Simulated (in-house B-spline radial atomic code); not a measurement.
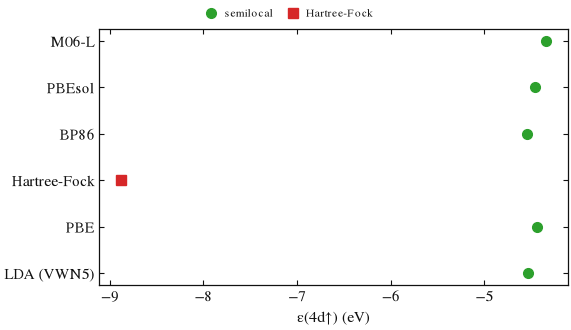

System: atomic zirconium (Zr), configuration [Kr] 4d2 5s2 (high spin). All runs are non-relativistic, spin-polarised and spherical, computed with an in-house B-spline radial code. Hartree-Fock is the average over the configuration. The plot shows the eigenvalue (eV) of the 4d up orbital by 6 methods.

Q: How much do the methods differ, and in which order?

A: The deepest is Hartree-Fock (−8.88) and the shallowest M06-L (−4.34), a spread of 4.55 eV. In order (eV): Hartree-Fock (−8.88), BP86 (−4.54), LDA (VWN5) (−4.53), PBEsol (−4.46), PBE (−4.44), M06-L (−4.34). On the whole, exact exchange removes self-interaction and deepens occupied levels.

Cost: 6 timed runs behind this took 0.11 to 0.23 s of wall time each (median 0.16 s), on one thread (processor not recorded).
